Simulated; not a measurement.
# MoTeS: electron bands

Two layers of MoTeS, with a = 3.326 Å in the plane. The bands below were taken from a PBE calculation by the program (a plane-wave cutoff of 420 eV and 6 × 6 × 1 k-points). Dots are the computed points. Zero is the top of the valence band.

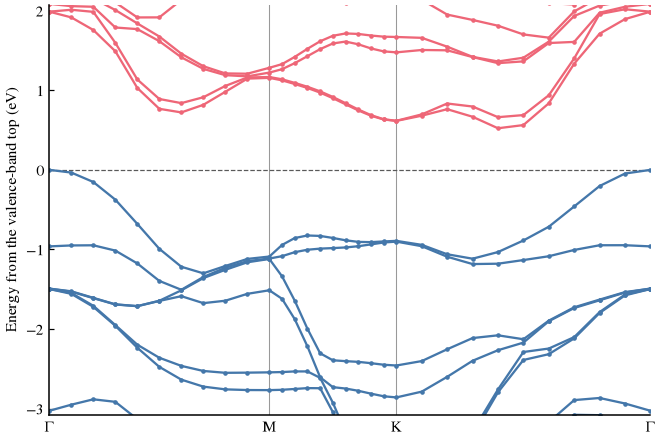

Along this path the valence-band top lies at Γ and the conduction-band bottom between K and Γ (about 40 % of the way from K). That makes an indirect gap of 0.52 eV. Vertical transitions start at 1.45 eV, between Γ and K (about 50 % of the way from Γ). Spin–orbit coupling is left out.

Run time: 6.7 s on 8 threads of Arm Neoverse V1, shared host (SCF and bands, PBE, TeMoS, 6 atoms, k-mesh 6×6×1, cutoff 420 eV).
